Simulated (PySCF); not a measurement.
## C₅H₄F₂O: excited-state calculation

- system: C₅H₄F₂O, SMILES CC#CC(=O)C(F)F
- method: TDDFT PBE0/def2-SVPD, vertical, gas phase, core orbitals frozen in the response (PySCF 2.14.0)

The geometry comes from this level: GFN2-xTB.

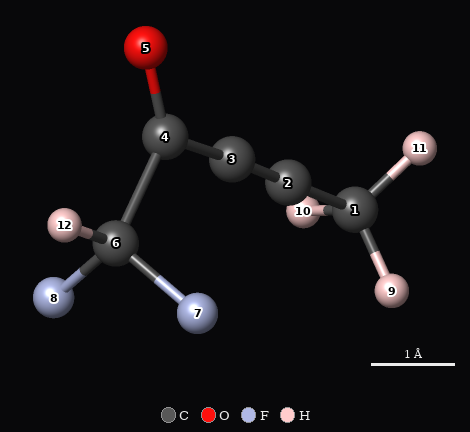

**Figure 1.** The structure as given in the input (ball-and-stick view, seen at a tilt; atoms are numbered from 1 in the order of the input).

Input file:
```
{"job": {"kind": "uv", "xc": "PBE0", "basis": "def2-SVPD", "nstates": 6, "ntriplets": 2}, "charge": 0, "multiplicity": 1}
C      2.541869    -0.505857    -0.011792
C      1.223987     0.055471    -0.082108
C      0.116964     0.531931    -0.144010
C     -1.205676     1.038292    -0.200622
O     -1.538393     2.163209    -0.469247
C     -2.267646    -0.045626     0.137625
F     -2.043729    -0.551912     1.373609
F     -2.174136    -1.083291    -0.727307
H      2.566319    -1.302742     0.730332
H      2.806426    -0.921806    -0.983731
H      3.265656     0.263870     0.252258
H     -3.290442     0.357775     0.098965
```

The first line tells a small driver script what to run in PySCF; the rest is the geometry in Å.

Run on 1 CPU thread, shared host.

Launched with:
```bash
OMP_NUM_THREADS=1 python <driver script> task.json out
```

Output:
```
coarse grid: 11168 points
cycle   1  E = -466.6965314051  dE =  1.285e+00  |g| = 9.579e-01  |ddm| = 8.902e+00
cycle   2  E = -466.1660652634  dE =  5.305e-01  |g| = 1.919e+00  |ddm| = 4.112e+00
cycle   3  E = -466.8627307450  dE = -6.967e-01  |g| = 2.470e-01  |ddm| = 2.592e+00
cycle   4  E = -466.8741217668  dE = -1.139e-02  |g| = 1.055e-01  |ddm| = 4.625e-01
cycle   5  E = -466.8760971350  dE = -1.975e-03  |g| = 2.573e-02  |ddm| = 1.468e-01
cycle   6  E = -466.8762058790  dE = -1.087e-04  |g| = 1.351e-02  |ddm| = 5.130e-02
cycle   7  E = -466.8762488081  dE = -4.293e-05  |g| = 3.780e-03  |ddm| = 2.756e-02
cycle   8  E = -466.8762519130  dE = -3.105e-06  |g| = 8.660e-04  |ddm| = 6.792e-03
final grid: 111944 points
cycle   9  E = -466.9474643703  dE = -1.521e-05  |g| = 1.174e-02  |ddm| = 1.068e-01
cycle  10  E = -466.9473836308  dE =  8.074e-05  |g| = 2.326e-02  |ddm| = 3.864e-02
cycle  11  E = -466.9474917108  dE = -1.081e-04  |g| = 2.393e-03  |ddm| = 2.542e-02
cycle  12  E = -466.9474928508  dE = -1.140e-06  |g| = 3.586e-04  |ddm| = 3.268e-03
cycle  13  E = -466.9474928678  dE = -1.695e-08  |g| = 1.766e-04  |ddm| = 7.010e-04
cycle  14  E = -466.9474928734  dE = -5.640e-09  |g| = 9.435e-05  |ddm| = 3.498e-04
cycle  15  E = -466.9474928756  dE = -2.151e-09  |g| = 1.221e-05  |ddm| = 1.332e-04
cycle  16  E = -466.9474928756  dE = -3.297e-11  |g| = 3.008e-06  |ddm| = 4.112e-05
```

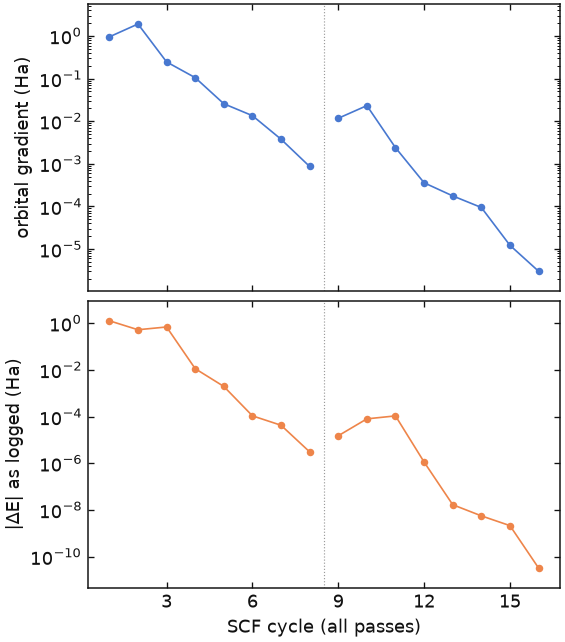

**Figure 2.** Convergence of the self-consistent field: orbital gradient and size of the energy change against the SCF cycle. The dotted line marks the change from a coarse to the final integration grid. The first 8 cycles use a coarse grid, the final grid takes over at cycle 9, and the field converges after 16 cycles in all.

```
converged SCF energy = -466.9474928756

Static polarisability (au): isotropic 66.353, principal 46.140 55.256 97.663

Singlet excitations
state   eV       nm        f      main configurations
  1   3.8601    321.2   0.00023   H->L 0.98
  2   4.4546    278.3   0.00010   H-1->L 0.99
  3   5.4991    225.5   0.18351   H-2->L 0.86, H-1->L+1 0.12
  4   6.9438    178.6   0.00035   H-2->L+1 0.92
  5   7.0536    175.8   0.00004   H-3->L 0.94
  6   7.2846    170.2   0.00446   H->L+1 0.96

Triplet excitations (Tamm-Dancoff, eV): 3.2493 3.7776
```

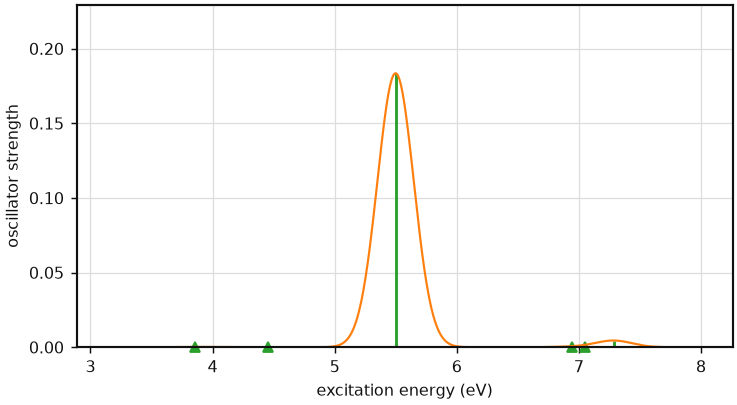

**Figure 3.** Computed excitations as sticks (degenerate states added up, dark ones marked on the axis), with a Gaussian envelope of 0.35 eV full width at half maximum, scaled to the tallest. Of the 6 states the lowest lies at 3.86 eV (f = 0.000); the strongest line is at 5.50 eV, or 225 nm (f = 0.184).

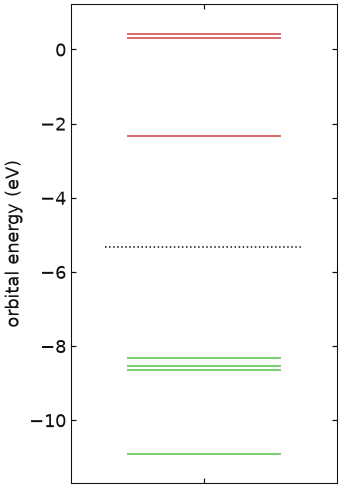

**Figure 4.** Orbital energies near the frontier; the dotted line parts filled from empty levels, and levels within 0.02 eV of each other stand side by side. Highest filled −8.32 eV, lowest empty −2.32 eV, 6.00 eV apart.

Results in brief:

```tsv
quantity	value
outcome	converged
total energy	−466.947493 hartree
HOMO	−8.32 eV
LUMO	−2.32 eV
dipole moment	3.12 D
mean polarisability	66.35 a.u.
lowest singlet excitation	3.86 eV
wall time	29 s
peak memory	0.81 GiB
```

Hardware used: one thread of Arm Neoverse V1. The machine was shared with other jobs.
